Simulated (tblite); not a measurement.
**Run report: CHF3, molecular dynamics**

CHF3 (Methane, trifluoro-), SMILES FC(F)F, computed with GFN2-xTB Langevin dynamics, gas phase (tblite 0.8.0).

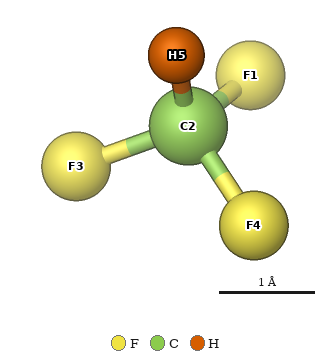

*The starting structure (ball-and-stick view, seen at a tilt; atoms are numbered from 1 in the order of the input).*

### The input
```
{"job": {"dt": 1.5, "steps": 8000, "equilibration": 400, "friction": 0.005, "h_mass": 4.0, "temperature": 500, "xc": "GFN2-xTB", "basis": "xTB", "kind": "md"}, "charge": 0, "multiplicity": 1}
F      1.194519    -0.540271    -0.098239
C      0.010985     0.057777    -0.031356
F     -0.841028    -0.611012    -0.799423
F     -0.418849    -0.002832     1.223458
H      0.088861     1.107748    -0.363181
```

The first line tells a small driver script what to run in tblite; the rest is the geometry in Å.

Run as:
```bash
OMP_NUM_THREADS=1 python <driver script> task.json out
```

### Output
```
t/fs     T/K   E - E0/eV
     0.0    476.9    -0.0000
   525.0    437.8     0.2167
  1050.0    586.4     0.1177
  1575.0    627.3     0.1001
  2100.0    850.1     0.0793
  2625.0    482.9     0.2505
  3150.0    876.6     0.4344
  3675.0    258.3     0.2927
  4200.0    571.6     0.1056
  4725.0    688.2     0.2537
  5250.0    464.4     0.1453
  5775.0    239.1     0.2117
  6300.0    515.6     0.1625
  6825.0    503.9     0.2155
  7350.0    371.3     0.3098
  7875.0    490.0     0.0997
  8400.0    616.7     0.1879
  8925.0    563.5     0.6742
  9450.0    425.5     0.3339
  9975.0    198.6     0.1903
 10500.0    495.2     0.0767
 11025.0    531.5     0.1903
 11550.0    419.7     0.2096
 12075.0    574.6     0.1823
 12600.0    279.0     0.3213
```

### Trajectory as extended XYZ (Å, eV, eV/Å), 18 of the 25 frames kept, from step=0 to step=8400
```
5
Properties=species:S:1:pos:R:3:forces:R:3 step=0 time_fs=0.0 energy=-458.40972 temperature=476.9
F     1.1945   -0.5403   -0.0982    0.0000  -0.0010  -0.0020
C     0.0110    0.0578   -0.0314   -0.0010   0.0020   0.0000
F    -0.8410   -0.6110   -0.7994    0.0020   0.0010   0.0020
F    -0.4188   -0.0028    1.2235   -0.0020   0.0000   0.0000
H     0.0889    1.1077   -0.3632   -0.0010  -0.0020   0.0000
5
Properties=species:S:1:pos:R:3:forces:R:3 step=350 time_fs=525.0 energy=-458.19303 temperature=437.8
F     1.0846    0.1428   -0.4611   -0.4270  -0.0530  -0.8080
C     0.2151    0.6609    0.3569   -1.0710  -0.0720   2.1000
F    -1.0244    0.9628   -0.0820    0.7190  -0.8690  -0.7040
F     0.0383   -0.2635    1.3703    0.1480   0.8940  -0.9190
H     0.5534    1.6165    0.7690    0.6320   0.1000   0.3310
5
Properties=species:S:1:pos:R:3:forces:R:3 step=1050 time_fs=1575.0 energy=-458.30966 temperature=627.3
F     2.6143   -0.2235   -0.4857    0.7200   0.0270  -0.8100
C     1.5163   -0.3606    0.2366    0.9240   1.1820  -0.0080
F     0.7161    0.6430   -0.1090   -0.4150  -0.2920   0.0480
F     1.0178   -1.5226   -0.0111   -0.9840  -1.0180  -0.3460
H     1.8494   -0.2742    1.2583   -0.2450   0.1000   1.1170
5
Properties=species:S:1:pos:R:3:forces:R:3 step=1400 time_fs=2100.0 energy=-458.33042 temperature=850.1
F     1.7079    1.2715   -0.7568   -0.2570  -0.0010   0.6830
C     1.0599    0.5030   -1.6092    1.8430   0.1310  -1.1230
F     1.1679    1.1412   -2.7802   -0.1410  -0.1800  -0.2890
F     1.7573   -0.6440   -1.7144   -0.5560   0.3230   0.1040
H     0.0217    0.3476   -1.4175   -0.8890  -0.2720   0.6260
5
Properties=species:S:1:pos:R:3:forces:R:3 step=2100 time_fs=3150.0 energy=-457.97532 temperature=876.6
F     1.5511    1.9051   -1.0484   -0.5570  -0.0820   0.6310
C     1.4580    1.3443   -2.1974    0.7550   1.8650  -3.9650
F     0.2671    1.1629   -2.7486   -0.6670  -0.2180   1.2820
F     1.9662    2.3057   -3.1609   -0.0120  -0.7960   1.4310
H     2.0636    0.4812   -2.4148    0.4810  -0.7700   0.6210
5
Properties=species:S:1:pos:R:3:forces:R:3 step=2450 time_fs=3675.0 energy=-458.11698 temperature=258.3
F     1.2261    3.5108   -1.7000   -0.5250  -0.9290   0.2580
C     0.5271    2.4549   -1.1931    3.3080   0.1300   2.1460
F     0.1813    2.8316    0.0759   -0.3070  -0.3200  -1.2490
F    -0.4099    2.1306   -1.9594   -2.9640   0.2030  -1.4720
H     1.1310    1.4991   -1.1206    0.4880   0.9160   0.3170
5
Properties=species:S:1:pos:R:3:forces:R:3 step=2800 time_fs=4200.0 energy=-458.30407 temperature=571.6
F    -0.2804    2.7570   -1.0175    0.1920   1.2190  -0.8400
C    -0.2328    1.9121   -0.0535   -0.1860  -1.8760   1.3560
F     0.7555    2.2009    0.8310   -0.5710  -0.1970  -0.9380
F    -1.3863    1.9852    0.6474    0.4480  -0.0590  -0.3320
H    -0.1323    0.8579   -0.5015    0.1170   0.9140   0.7540
5
Properties=species:S:1:pos:R:3:forces:R:3 step=3500 time_fs=5250.0 energy=-458.26444 temperature=464.4
F    -2.8121    0.5731    0.7619   -0.1900  -0.9830  -0.5450
C    -3.3668   -0.4580    0.0517    1.6430  -0.6080   1.6300
F    -4.2494    0.0391   -0.7151   -1.6940   0.6950  -1.0130
F    -2.4549   -1.0533   -0.7086    0.7150   0.3050  -0.2550
H    -3.6960   -1.2771    0.7293   -0.4740   0.5900   0.1830
5
Properties=species:S:1:pos:R:3:forces:R:3 step=3850 time_fs=5775.0 energy=-458.19799 temperature=239.1
F    -2.6428   -2.1099    1.2386   -0.7450   0.2120  -0.7900
C    -2.8636   -1.6559   -0.0056    1.3010   1.7110   0.6720
F    -2.8139   -0.2443    0.0893    0.1370  -2.0670  -0.2740
F    -1.7888   -2.0809   -0.7084   -1.3380   0.5620   0.1550
H    -3.8639   -1.8657   -0.4466    0.6450  -0.4170   0.2370
5
Properties=species:S:1:pos:R:3:forces:R:3 step=4550 time_fs=6825.0 energy=-458.19425 temperature=503.9
F    -3.2555   -3.1306    1.6739    0.3780  -0.1530  -0.4740
C    -4.2254   -3.2741    0.7564   -0.0750  -0.6630   1.2830
F    -3.7626   -3.2297   -0.4666    0.2440   0.4150  -0.1420
F    -4.6630   -4.5685    0.9185   -0.2590   1.5760   0.0220
H    -4.9014   -2.4024    1.0204   -0.2880  -1.1750  -0.6880
5
Properties=species:S:1:pos:R:3:forces:R:3 step=4900 time_fs=7350.0 energy=-458.09990 temperature=371.3
F    -3.4862   -0.9397    1.5654   -0.2440   0.2240  -0.8210
C    -4.2074   -1.8013    0.8531   -0.9850  -2.0800   2.2460
F    -4.7746   -1.2984   -0.2352    1.1800  -0.3100   0.2990
F    -3.3915   -2.9154    0.7031   -0.8350   1.4770  -0.8580
H    -5.0626   -2.2099    1.5456    0.8840   0.6890  -0.8660
5
Properties=species:S:1:pos:R:3:forces:R:3 step=5600 time_fs=8400.0 energy=-458.22177 temperature=616.7
F    -6.0835   -0.9573   -2.1208   -0.5740   0.0150  -0.0800
C    -6.8666   -1.7162   -1.3303    1.4060   1.2070   0.9140
F    -6.8772   -2.9124   -1.8085   -1.0490  -1.0630  -1.1060
F    -6.1322   -1.8771   -0.2089   -0.5360   0.6580   0.4770
H    -7.8475   -1.1798   -1.1348    0.7530  -0.8180  -0.2060
5
Properties=species:S:1:pos:R:3:forces:R:3 step=5950 time_fs=8925.0 energy=-457.73554 temperature=563.5
F    -7.1420   -0.8313   -3.0152   -2.5480  -0.9670   1.9680
C    -8.2014   -0.9166   -2.0335    0.9790  -2.1660  -0.1650
F    -9.3842   -1.5096   -2.4210    2.3130   0.3450  -0.0330
F    -7.7298   -1.6739   -0.9130   -0.8780   1.8830  -2.6430
H    -8.4690    0.1022   -1.8648    0.1340   0.9050   0.8730
5
Properties=species:S:1:pos:R:3:forces:R:3 step=6300 time_fs=9450.0 energy=-458.07581 temperature=425.5
F    -7.6762   -2.2332   -3.7128   -1.1640  -0.0010   0.2050
C    -7.7564   -1.1780   -2.8898    0.7310  -0.5660   0.3450
F    -9.0345   -0.9283   -2.3996    2.4880  -0.5730  -1.0420
F    -6.8982   -1.5270   -1.8903   -1.1430   0.6070  -0.0880
H    -7.2366   -0.3890   -3.4819   -0.9110   0.5320   0.5800
5
Properties=species:S:1:pos:R:3:forces:R:3 step=7000 time_fs=10500.0 energy=-458.33300 temperature=495.2
F    -7.4666   -2.9967   -3.0099    0.0310   0.1050  -0.2240
C    -6.7740   -2.0601   -3.6810   -1.2760   0.1020   0.6220
F    -5.9636   -2.6425   -4.4946    1.3770  -0.7470  -0.4480
F    -7.6059   -1.3810   -4.4544   -0.6580   0.3800   0.0100
H    -6.3374   -1.3880   -2.9384    0.5270   0.1600   0.0400
5
Properties=species:S:1:pos:R:3:forces:R:3 step=7350 time_fs=11025.0 energy=-458.21945 temperature=531.5
F    -6.5847   -1.8428   -2.4231   -0.7500   1.2630  -1.5620
C    -6.8769   -0.8862   -3.4045   -0.6870  -1.0860   0.4520
F    -5.7613   -0.2427   -3.6240    0.0640   0.5170   0.2260
F    -7.2177   -1.4630   -4.5659    0.2440  -0.4700   0.4770
H    -7.7958   -0.2715   -3.1443    1.1290  -0.2240   0.4060
5
Properties=species:S:1:pos:R:3:forces:R:3 step=8050 time_fs=12075.0 energy=-458.22745 temperature=574.6
F    -5.2122   -2.1557   -4.1462    0.7350  -0.5330  -0.1870
C    -3.9578   -1.7036   -4.3431   -1.6100   1.7670  -1.9350
F    -4.1482   -0.3472   -4.3093    0.5750  -0.4160   0.2270
F    -3.1884   -2.0611   -3.3805    0.6230  -0.3940   0.5130
H    -3.5782   -1.8862   -5.4176   -0.3220  -0.4240   1.3820
5
Properties=species:S:1:pos:R:3:forces:R:3 step=8400 time_fs=12600.0 energy=-458.08839 temperature=279.0
F    -5.1057   -2.2078   -5.7781   -1.8770  -0.0040  -1.0450
C    -4.6204   -1.5752   -4.7340    0.1040  -1.5720   0.2520
F    -5.4578   -1.5298   -3.6920   -0.1360   0.6150  -0.8400
F    -3.7231   -2.4790   -4.3661    1.5790   0.4200   0.8560
H    -4.2517   -0.6354   -5.1415    0.3290   0.5420   0.7770
```

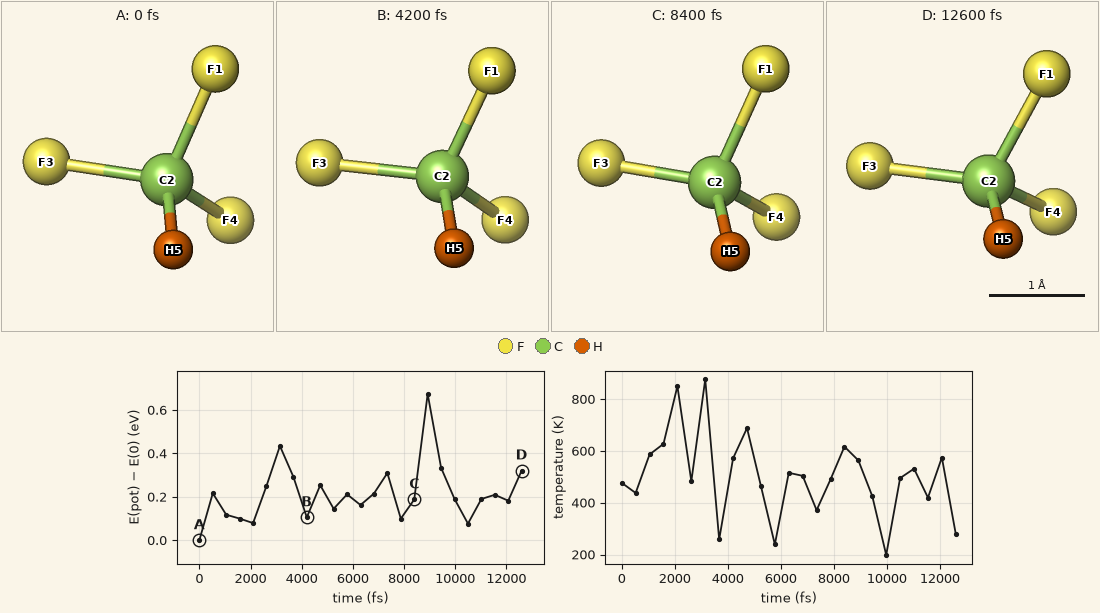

*Frames of the molecular dynamics (ball-and-stick, seen at a tilt) above the curves, on which the letters mark them.*

The trajectory kept here has 25 frames over 12600 fs. The temperature starts at 477 K, ranges from 199 to 877 K and averages 460 K over the second half. The potential energy ends 0.321 eV above its first value. After an unweighted best fit of the last frame on the first, the root-mean-square displacement is 0.10 Å.

### Results in brief

| quantity | value |
| --- | --- |
| outcome | finished |
| mean temperature over the second half | 460 K |
| trajectory | 25 frames kept, 12600 fs |
| hardware | 1 CPU thread, shared host |
| wall time | 19 s |
| peak memory | 0.35 GiB |

Hardware used: one thread of AMD EPYC 7B13. The machine was shared with other jobs.
